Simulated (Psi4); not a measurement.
Single-point calculation of PH

PH, multiplicity 3, SMILES [PH], computed with B2PLYP/6-31G*, UKS (Psi4 1.11).

The geometry comes from this level: GFN2-xTB.

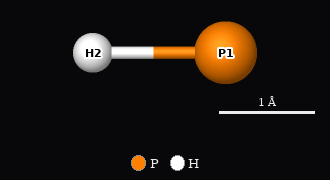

Fig. 1: The structure (ball-and-stick view, seen at a tilt; atoms are numbered from 1 in the order of the input). Bond lengths as drawn: H–P 1.40 Å.

Input (calc.py):
```python
import psi4

psi4.set_memory('1600 MB')
psi4.set_num_threads(1)
psi4.set_output_file('output.dat', False)

mol = psi4.geometry("""
0 3
P      0.00000000     0.00000000     0.00000000
H      0.00000000     0.00000000     2.64385913
units bohr
symmetry c1
""")

psi4.set_options({
    'basis': '6-31G*',
    'reference': 'uks',
    'puream': True,
    'scf_type': 'df',
    'num_frozen_docc': 5,
    'dft_radial_points': 150,
    'dft_spherical_points': 974,
    'maxiter': 150,
})

E = psi4.energy("b2plyp")
print(f'b2plyp energy: {E:.10f} Eh')
for k, v in sorted(psi4.core.scalar_variables().items()):
    print(f'{k:45s} {v:18.10f}')
```

Launched with:
```bash
python calc.py
```

Output:
```
Psi4 1.11 release

   => Loading Basis Set <=

    Name: 6-31G*
    Role: ORBITAL
    Keyword: BASIS

         ---------------------------------------------------------
                                   SCF
                              UKS Reference
                        1 Threads,   1525 MiB Core
         ---------------------------------------------------------

  ==> Geometry <==

    Molecular point group: c1
    Full point group: C_inf_v

    Geometry (in Bohr), charge = 0, multiplicity = 3:

       Center              X                  Y                   Z               Mass
    ------------   -----------------  -----------------  -----------------  -----------------
         P            0.000000000000     0.000000000000    -0.083315046572    30.973761998420
         H            0.000000000000     0.000000000000     2.560544083428     1.007825032230

  Running in c1 symmetry.

  Rotational constants: A = ************  B =      8.82345  C =      8.82345 [cm^-1]
  Rotational constants: A = ************  B = 264520.43248  C = 264520.43248 [MHz]
  Nuclear repulsion =    5.673524670733875

  Charge       = 0
  Multiplicity = 3
  Electrons    = 16
  Nalpha       = 9
  Nbeta        = 7

  ==> Algorithm <==

  SCF Algorithm Type is DF.
  DIIS enabled.
  MOM disabled.
  Fractional occupation disabled.
  Guess Type is SAD.
  Energy threshold   = 1.00e-06
  Density threshold  = 1.00e-06
  Integral threshold = 1.00e-12

  ==> Primary Basis <==

  Basis Set: 6-31G*
    Blend: 6-31G*
    Number of shells: 10
    Number of basis functions: 20
    Number of Cartesian functions: 21
    Spherical Harmonics?: true
    Max angular momentum: 2

  ==> DFT Potential <==

   => LibXC <=

    Version 7.1.2

   => Composite Functional: B2PLYP <=

    B2PLYP Double Hybrid Exchange-Correlation Functional

    Deriv               =              1
    GGA                 =           TRUE
    Meta                =          FALSE

    Exchange Hybrid     =           TRUE
    MP2 Hybrid          =           TRUE

   => Exchange Functionals <=

    0.4700     XC_GGA_X_B88

   => Exact (HF) Exchange <=

    0.5300               HF

   => Correlation Functionals <=

    0.7300     XC_GGA_C_LYP

   => MP2 Correlation <=

    0.2700       MP2

   => LibXC Density Thresholds  <==

    XC_GGA_C_LYP:  1.00E-14
    XC_GGA_X_B88:  1.00E-15

   => Molecular Quadrature <=

    Radial Scheme          =       TREUTLER
    Pruning Scheme         =           NONE
    Nuclear Scheme         =       TREUTLER

    Blocking Scheme        =         OCTREE
    BS radius alpha        =              1
    Pruning alpha          =              1
    Radial Points          =            150
    Spherical Points       =            974
    Total Points           =         275686
    Total Blocks           =           2046
    Max Points             =            256
    Max Functions          =             20
    Weights Tolerance      =       1.00E-15

   => Loading Basis Set <=

    Name: (6-31G* AUX)
    Role: JKFIT
    Keyword: DF_BASIS_SCF

  ==> Integral Setup <==

  DFHelper Memory: AOs need 0.001 GiB; user supplied 0.969 GiB.
  SCF_SUBTYPE=INCORE selected. In-core MEM_DF algorithm will be used.
  Using in-core AOs.

  ==> MemDFJK: Density-Fitted J/K Matrices <==

    J tasked:                   Yes
    K tasked:                   Yes
    wK tasked:                   No
    Memory [MiB]:               992
    Algorithm:                 Core
    Schwarz Cutoff:           1E-12
    Mask sparsity (%):       0.0000
    Fitting Condition:        1E-10

   => Auxiliary Basis Set <=

  Basis Set: (6-31G* AUX)
    Blend: CC-PVDZ-JKFIT
    Number of shells: 45
    Number of basis functions: 135
    Number of Cartesian functions: 155
    Spherical Harmonics?: true
    Max angular momentum: 3

  Cached 100.0% of DFT collocation blocks in 0.148 [GiB].

  Minimum eigenvalue in the overlap matrix is 5.7879198445E-02.
  Reciprocal condition number of the overlap matrix is 1.9188230382E-02.
    Using symmetric orthogonalization.

  ==> Pre-Iterations <==

  SCF Guess: Superposition of Atomic Densities via on-the-fly atomic UHF (no occupation information).

   -------------------------
    Irrep   Nso     Nmo
   -------------------------
     A         20      20
   -------------------------
    Total      20      20
   -------------------------

  ==> Iterations <==

                           Total Energy        Delta E     RMS |[F,P]|

   @DF-UKS iter SAD:  -341.25344677730004   -3.41253e+02   0.00000e+00
   @DF-UKS iter   1:  -341.68754001615912   -4.34093e-01   4.44769e-03 DIIS/ADIIS
   @DF-UKS iter   2:  -341.69418380766228   -6.64379e-03   1.50660e-03 DIIS/ADIIS
   @DF-UKS iter   3:  -341.69495781821666   -7.74011e-04   3.66748e-04 DIIS/ADIIS
   @DF-UKS iter   4:  -341.69503611717585   -7.82990e-05   5.52563e-05 DIIS
   @DF-UKS iter   5:  -341.69503820755438   -2.09038e-06   1.02192e-05 DIIS
   @DF-UKS iter   6:  -341.69503827552535   -6.79710e-08   2.54389e-06 DIIS
   @DF-UKS iter   7:  -341.69503828058038   -5.05503e-09   1.03700e-06 DIIS
   @DF-UKS iter   8:  -341.69503828176232   -1.18195e-09   2.90824e-07 DIIS
  Energy and wave function converged.

  ==> Post-Iterations <==

   Electrons on quadrature grid:
      Nalpha   =    9.0000000000 ; deviation = 5.777e-12
      Nbeta    =    7.0000000000 ; deviation = 1.453e-11
      Ntotal   =   16.0000000000 ; deviation = 2.031e-11

   @Spin Contamination Metric:   8.819396535E-03
   @S^2 Expected:                2.000000000E+00
   @S^2 Observed:                2.008819397E+00
   @S   Expected:                1.000000000E+00
   @S   Observed:                1.000000000E+00

    Orbital Energies [Eh]
    ---------------------

    Alpha Occupied:

       1A    -78.285855     2A     -6.960910     3A     -5.015378
       4A     -5.015378     5A     -5.005169     6A     -0.721368
       7A     -0.403691     8A     -0.306163     9A     -0.306163

    Alpha Virtual:

      10A      0.110419    11A      0.272136    12A      0.354081
      13A      0.354557    14A      0.354557    15A      0.723136
      16A      0.723136    17A      0.739166    18A      0.739166
      19A      0.787123    20A      1.192957

    Beta Occupied:

       1A    -78.275338     2A     -6.949600     3A     -4.999397
       4A     -4.991077     5A     -4.991077     6A     -0.628103
       7A     -0.369023

    Beta Virtual:

       8A     -0.050119     9A     -0.050119    10A      0.136689
      11A      0.299282    12A      0.364411    13A      0.409814
      14A      0.409814    15A      0.800391    16A      0.800391
      17A      0.808296    18A      0.837009    19A      0.837009
      20A      1.206272

    Final Occupation by Irrep:
              A
    DOCC [     7 ]
    SOCC [     2 ]
    NA   [     9 ]
    NB   [     7 ]

  @DF-UKS Final Energy:  -341.69503828176232

   => Energetics <=

    Nuclear Repulsion Energy =              5.6735246707338751
    One-Electron Energy =                -483.4889502658341485
    Two-Electron Energy =                 147.3563650608831495
    DFT Exchange-Correlation Energy =     -11.2359777475451725
    Empirical Dispersion Energy =           0.0000000000000000
    VV10 Nonlocal Energy =                  0.0000000000000000
    Total Energy =                       -341.6950382817623222

  UHF NO Occupations:
  HONO-2 :    7  A 1.9958507
  HONO-1 :    8  A 1.0000000
  HONO-0 :    9  A 1.0000000
  LUNO+0 :   10  A 0.0041493
  LUNO+1 :   11  A 0.0002687
  LUNO+2 :   12  A 0.0000001
  LUNO+3 :   13  A 0.0000001

Computation Completed

Properties will be evaluated at   0.000000,   0.000000,   0.000000 [a0]

Properties computed using the SCF density matrix

 Multipole Moments:

 ------------------------------------------------------------------------------------
     Multipole            Electronic (a.u.)      Nuclear  (a.u.)        Total (a.u.)
 ------------------------------------------------------------------------------------

 L = 1.  Multiply by 2.5417464519 to convert [e a0] to [Debye]
 Dipole X            :         -0.0000000            0.0000000           -0.0000000
 Dipole Y            :         -0.0000000            0.0000000           -0.0000000
 Dipole Z            :         -1.0274020            1.3108184            0.2834164
 Magnitude           :                                                    0.2834164

 ------------------------------------------------------------------------------------

	total time  =          3 seconds =       0.05 minutes

   => Loading Basis Set <=

    Name: (6-31G* AUX)
    Role: RIFIT
    Keyword: DF_BASIS_MP2

	 --------------------------------------------------------
	                          DF-MP2
	      2nd-Order Density-Fitted Moller-Plesset Theory
	              UMP2 Wavefunction,   1 Threads

	 --------------------------------------------------------

	 --------------------------------------------------------
	                 NBF =    20, NAUX =    90
	 --------------------------------------------------------
	   CLASS    FOCC     OCC    AOCC    AVIR     VIR    FVIR
	   ALPHA       5       9       4      11      11       0
	    BETA       5       7       2      13      13       0
	 --------------------------------------------------------

	-----------------------------------------------------------
	 ==================> DF-MP2 Energies <====================
	-----------------------------------------------------------
	 Reference Energy          =    -341.6950382817623222 [Eh]
	 Singles Energy            =      -0.0000000000000000 [Eh]
	 Same-Spin Energy          =      -0.0170499132464166 [Eh]
	 Opposite-Spin Energy      =      -0.0682086356590597 [Eh]
	 Correlation Energy        =      -0.0852585489054764 [Eh]
	 Total Energy              =    -341.7802968306677940 [Eh]
	-----------------------------------------------------------
	 ================> DF-SCS-MP2 Energies <==================
	-----------------------------------------------------------
	 SCS Same-Spin Scale       =       0.3333333333333333 [-]
	 SCS Opposite-Spin Scale   =       1.2000000000000000 [-]
	 SCS Same-Spin Energy      =      -0.0056833044154722 [Eh]
	 SCS Opposite-Spin Energy  =      -0.0818503627908717 [Eh]
	 SCS Correlation Energy    =      -0.0875336672063439 [Eh]
	 SCS Total Energy          =    -341.7825719489686662 [Eh]
	-----------------------------------------------------------

    B2PLYP Energy Summary
    ---------------------
    DFT Reference Energy                  =  -341.6950382817623222
    Scaled MP2 Correlation                =    -0.0230198082044786
    @Final double-hybrid DFT total energy =  -341.7180580899668030

	total time  =          0 seconds =       0.00 minutes
```

Standard output:
```
b2plyp energy: -341.7180580900 Eh
B2PLYP DOUBLE-HYBRID CORRECTION ENERGY             -0.0230198082
B2PLYP TOTAL ENERGY                              -341.7180580900
CURRENT ENERGY                                   -341.7180580900
CURRENT REFERENCE ENERGY                         -341.6950382818
DD SOLVATION ENERGY                                 0.0000000000
DFT FUNCTIONAL TOTAL ENERGY                      -341.6950382818
DFT TOTAL ENERGY                                 -341.7180580900
DFT VV10 ENERGY                                     0.0000000000
DFT XC ENERGY                                     -11.2359777475
DOUBLE-HYBRID CORRECTION ENERGY                    -0.0230198082
GRID ELECTRONS ALPHA                                9.0000000000
GRID ELECTRONS BETA                                 7.0000000000
GRID ELECTRONS TOTAL                               16.0000000000
NUCLEAR REPULSION ENERGY                            5.6735246707
ONE-ELECTRON ENERGY                              -483.4889502658
PCM POLARIZATION ENERGY                             0.0000000000
PE ENERGY                                           0.0000000000
SCF ITERATION ENERGY                             -341.6950382818
SCF ITERATIONS                                      8.0000000000
SCF TOTAL ENERGY                                 -341.6950382818
TWO-ELECTRON ENERGY                               147.3563650609
XC GRID RADIAL POINTS                             150.0000000000
XC GRID SPHERICAL POINTS                          974.0000000000
XC GRID TOTAL POINTS                           275686.0000000000
```

Key numbers:

| quantity | value |
| --- | --- |
| outcome | converged |
| total energy | −341.718058 hartree |
| SCF energy | −341.695038 hartree |
| basis functions | 20 |
| ⟨S²⟩ | 2.009 |
| hardware | 1 thread of Intel Xeon (Granite Rapids), 64 GiB of memory available, shared host |
| wall time | 4.2 s |
| peak memory | 0.37 GiB |
